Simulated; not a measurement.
CH6Ge: several calculations on one system

## 1. Relaxation

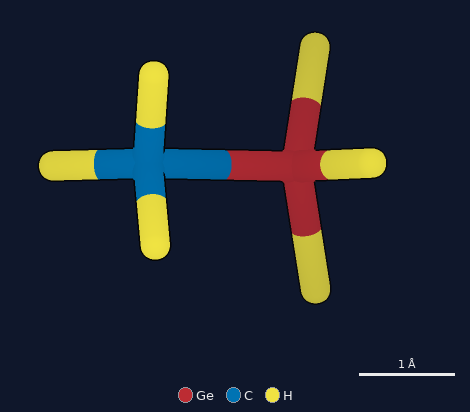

Starting structure of CH$_{6}$Ge. The picture is a stick view, seen from a free direction.

The run was meant to prepare an end point of a later path (reaction) calculation, from a guessed geometry; whether the relaxed structure still is that end point isn't judged here.

Computed with RKS PBE0-D4/def2-SVP.

The input:
```yaml
crystal:
  periodic: [false, false, false]
  atoms:
    - { symbol: Ge, position_ang: [0.255928, -0.003717, 0.046191] }
    - { symbol: C, position_ang: [0.919982, -0.014874, 1.873528] }
    - { symbol: H, position_ang: [0.19201, -0.127345, 2.687789] }
    - { symbol: H, position_ang: [1.643143, -0.835262, 1.950332] }
    - { symbol: H, position_ang: [1.448852, 0.93327, 2.026377] }
    - { symbol: H, position_ang: [1.734181, 0.143297, -0.335924] }
    - { symbol: H, position_ang: [-0.596651, 1.217278, -0.327604] }
    - { symbol: H, position_ang: [-0.384945, -1.312646, -0.439489] }
basis:
  gaussian: { orbitals: def2-SVP }
hamiltonian:
  xc: pbe0
  dispersion: d4
relax:
  f_tol: 0.03
  max_steps: 50
```

Run as
```bash
dft run input.yaml --threads 1 --pin off --max-ram 2048MiB --backend cpu --events-out ev --progress --plain --runs-dir out
```

Q: Predict the outcome.

A: The largest move after the best rigid fit is that of H6, 0.53 Å. By element the largest moves are H 0.53 Å, Ge 0.15 Å, C 0.06 Å. Some distances before and after: Ge1–C2 1.944 → 1.953 Å, Ge1–H6 1.534 → 1.541 Å, Ge1–H7 1.535 → 1.541 Å. Bond angles that change, for instance: C2–Ge1–H6 84.6° → 110.4°, Ge1–C2–H3 118.1° → 110.4°, H6–Ge1–H8 113.9° → 108.5°. Over 5 geometry steps the energy falls by 0.390 eV. Largest force component: 1.3 eV/Å at the start, 0.0047 eV/Å at the end.

The structure at the end:

```xyz
8

Ge    0.4029    0.0132    0.0510
C     0.9316   -0.0149    1.9307
H     0.0481   -0.1259    2.5756
H     1.6134   -0.8554    2.1244
H     1.4445    0.9200    2.1985
H     1.6417    0.1647   -0.8536
H    -0.5498    1.1939   -0.2217
H    -0.3199   -1.2956   -0.3237
```

After the run, drawn alike:

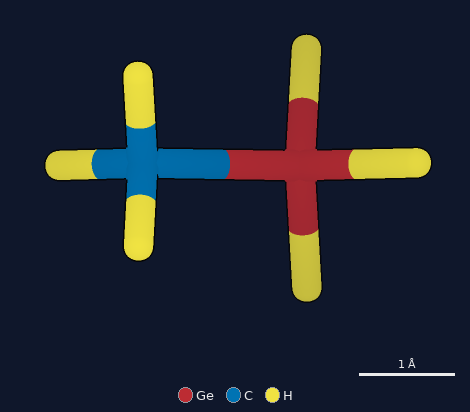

## 2. Relaxation

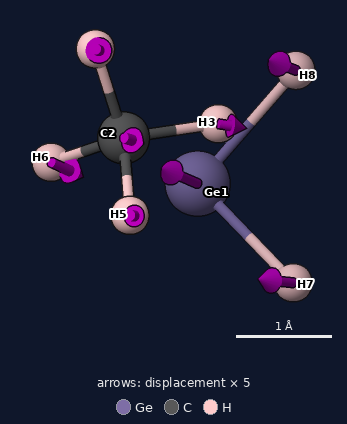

A relaxation of CH₆Ge. The starting structure is drawn; purple arrows show the displacements, 5 times their true length. The two geometries are superimposed by the best rigid fit.

Style: ball-and-stick. Shown from a free direction.

The run was meant to prepare an end point of a later path (reaction) calculation, from a guessed geometry; whether the relaxed structure still is that end point isn't judged here.

All numbers below come from an electronic-structure code, RKS PBE0-D4/def2-SVP. (no spin polarisation; force threshold 0.03 eV/Å; at most 50 steps)

> What did the optimiser do to the structure, and how much energy did it gain?

The atom that moves furthest after the best rigid fit is the Ge atom (0.16 Å). Largest moves by element: Ge 0.16 Å, H 0.12 Å, C 0.08 Å. Near-neighbour distances that change, for instance: C–Ge 3.157 → 2.926 Å. The energy falls by 0.016 eV in 3 accepted moves (4 points after the start). Largest force component: 0.16 eV/Å at the start, 0.029 eV/Å at the end. The line search rejected the trial step at point 2 of the run, counted from 0. Cost: 15 s on 1 thread of Arm Neoverse V1 (shared host), peak memory 0.14 GiB.

Limits of the set-up: the start holds two separate molecules, 2.5 Å apart at their closest, whose relative position is a soft coordinate.

## 3. Path

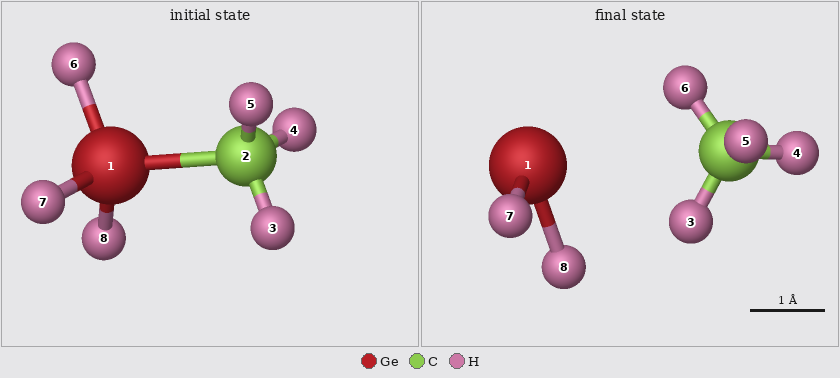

The two relaxed end points of a path for CH6Ge. Style: ball-and-stick. Shown at a tilt.

All numbers below come from RKS PBE0-D4/def2-SVP.

Set-up: 7 movable images; climbing image; force threshold 0.03 eV/Å; iteration limit 60.

Start:
```xyz
8

Ge    0.4043    0.0131    0.0506
C     0.9300   -0.0148    1.9312
H     0.0455   -0.1256    2.5747
H     1.6115   -0.8552    2.1261
H     1.4424    0.9202    2.1996
H     1.6447    0.1644   -0.8521
H    -0.5479    1.1938   -0.2239
H    -0.3179   -1.2958   -0.3251
```

End:
```xyz
8

Ge    0.0034   -0.0778   -0.8457
C     1.3910    0.0376    1.7281
H     0.3147   -0.1899    1.6371
H     1.8741   -0.7978    2.2509
H     1.4993    0.9719    2.2927
H     1.8874    0.1612    0.7495
H    -0.8619    1.0913   -0.1873
H    -0.8955   -1.1966   -0.1440
```

Question: Predict the minimum-energy path and its barrier.

Answer: The energy climbs by 62.1 kcal/mol to image 4 and then falls by 27.8 kcal/mol, so the end point sits at +34.2 kcal/mol. Breaking: Ge1–C2 (1.95 → 2.32 at the top → 2.93 Å), Ge1–H6 (1.54 → 1.55 at the top → 2.48 Å). Forming: C2–H6 (2.88 → 1.61 at the top → 1.10 Å). The band converged in 16 iterations. The largest component of the band force went from 3.9 to 0.022 eV/Å. The climbing image converged on the top of the path. Its vibrational analysis gives one imaginary mode (1206i cm⁻¹), as a transition state must have.

Energies of the converged images:

```tsv
image	path (Å)	E (kcal/mol)
0	0.00	0.0
1	0.38	3.2
2	0.75	17.6
3	1.13	45.7
4	1.50	62.1
5	1.93	44.5
6	2.36	34.6
7	2.79	34.1
8	3.23	34.2
```

The geometry at the top of the path:

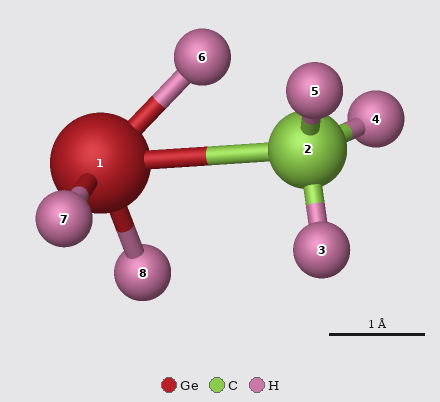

Cost: 4.6 min on 1 thread of Arm Neoverse V1, on a shared host, peak memory 0.14 GiB.
